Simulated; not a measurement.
# Electron transmission: alkanediamine-2 between two Ir chains

The transmission of alkanediamine-2 between two Ir chains, at zero bias (PBE). The scale is logarithmic. Spin–orbit coupling is left out. Both spins are treated alike.

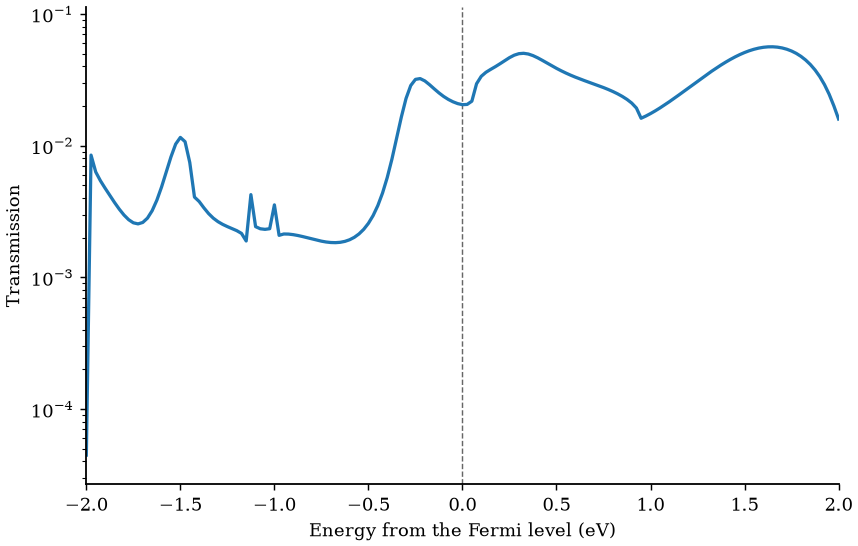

At the Fermi level the lead offers six channels for each spin, of which 0.0205 gets through. That makes a conductance of 0.0205 G₀ (G₀ = 2e²/h) at low temperature; averaged over the energies that count at 300 K it is 0.0219 G₀. Over the window the transmission spans 3.1 powers of ten, from 4.5 × 10⁻⁵ at −2.0 eV to 0.056 at 1.6 eV. Semilocal functionals put molecular levels too close to the Fermi level, which as a rule makes such conductances too large.

Values given without a source come from calculations.

Run time: 3.8 min on 4 threads of Arm Neoverse V1, shared host (SCF and transmission, PBE, H4Ir8CN, 28 atoms, k-mesh 1×1×2, cutoff 420 eV).
